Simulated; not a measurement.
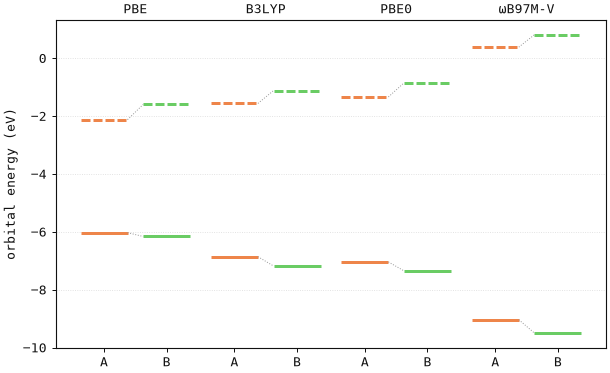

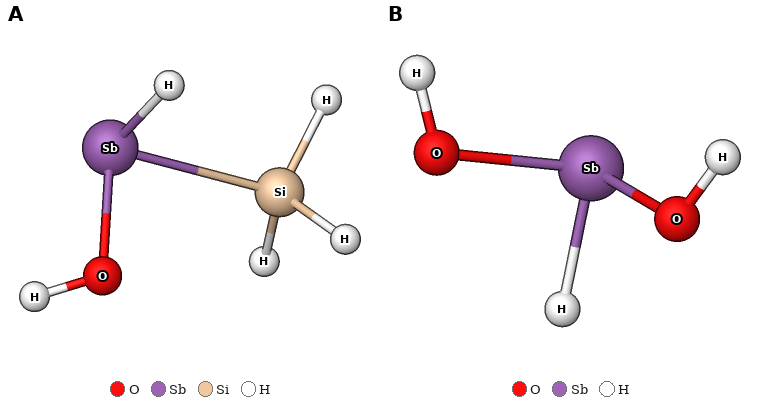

One change: A, SiSbH₅O (SMILES [OH][SbH][SiH3]), becomes B, SbH₃O₂ (SMILES [OH][SbH][OH]). SiH₃ on Sb is replaced by OH. HOMO (solid) and LUMO (dashed) computed in def2-TZVPP at PBE0-D4/def2-TZVP geometries, both minima by their frequencies, gas phase. Empty levels above zero depend strongly on the basis.

> What does the change do to HOMO and LUMO?

PBE: the HOMO falls by 0.13 eV, the LUMO rises by 0.53 eV, and the separation goes from 3.90 to 4.56 eV. B3LYP: the HOMO falls by 0.32 eV, the LUMO rises by 0.45 eV, and the separation goes from 5.30 to 6.06 eV. PBE0: the HOMO falls by 0.31 eV, the LUMO rises by 0.49 eV, and the separation goes from 5.70 to 6.50 eV. ωB97M-V: the HOMO falls by 0.46 eV, the LUMO rises by 0.43 eV, and the separation goes from 9.42 to 10.31 eV.

> Do the functionals agree on the effect?

They agree on the direction for both levels; the HOMO shift lies between −0.46 and −0.13 eV and the LUMO shift between 0.43 and 0.53 eV, while the separations themselves differ by up to 5.7 eV between functionals.

Caveats: core potentials past krypton; spin-orbit coupling is left out, and with Sb it can shift these values.
